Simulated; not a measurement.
# H-GeGe-H chair 5 layers: electron bands

H-GeGe-H chair 5 layers, with a = 4.049 Å in the plane. The plot shows bands computed with PBE (a plane-wave cutoff of 420 eV and 12 × 12 × 1 k-points). Zero is the top of the valence band.

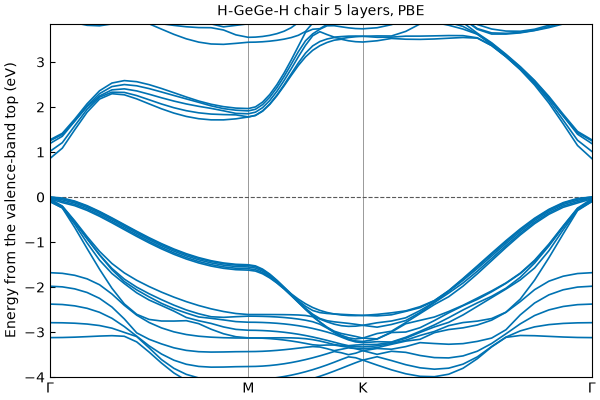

Both band edges lie at Γ on this path. The smallest gap on the path, 0.85 eV, is a vertical one to within 0.01 eV. PBE as a rule gives too small a gap, so the measured one is probably larger. The run leaves out spin–orbit coupling, which splits some of these bands by up to a few tenths of an eV.

```
point  highest filled (eV)  lowest empty (eV)  difference (eV)
    Γ                 0.00               0.85             0.85
    M                −1.50               1.78             3.28
    K                −2.63               3.44             6.07
```

Measured cost: 94 s on 4 threads of Arm Neoverse V1, shared host (SCF, bands and DOS, PBE-D3(BJ), GeH, 20 atoms, k-mesh 12×12×1, cutoff 420 eV).
